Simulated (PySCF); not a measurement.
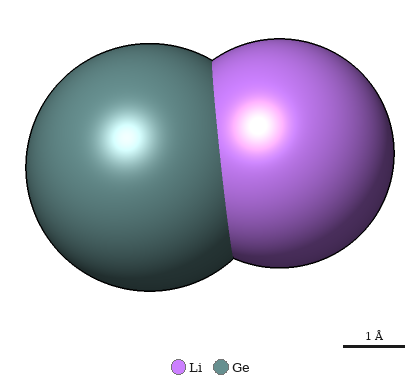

A diatomic species, drawn at its CCSD(T)/STO-3G (UHF) bond length. The species is neutral and a spin quartet. Singly occupied orbitals: π↑↑ σ↑. Program: PySCF 2.14.0; non-relativistic.

Give the equilibrium distance, the harmonic wavenumber and the dissociation energy to ground-configuration atoms with CCSD(T)/STO-3G (UHF); HF/STO-3G (UHF); MN15/STO-3G (UKS); MP2/STO-3G (UHF); SCS-MP2/STO-3G (UHF); TPSSh/STO-3G (UKS); r2SCAN/STO-3G (UKS).

The species is GeLi.

```tsv
level	r_e (Å)	ω_e (cm⁻¹)	D_e (eV)
CCSD(T)/STO-3G (UHF)	2.162	633	2.73
HF/STO-3G (UHF)	2.137	658	2.29
MN15/STO-3G (UKS)	2.113	661	4.07
MP2/STO-3G (UHF)	2.153	645	2.60
SCS-MP2/STO-3G (UHF)	2.146	651	2.51
TPSSh/STO-3G (UKS)	2.106	644	4.03
r2SCAN/STO-3G (UKS)	2.111	648	4.00
```
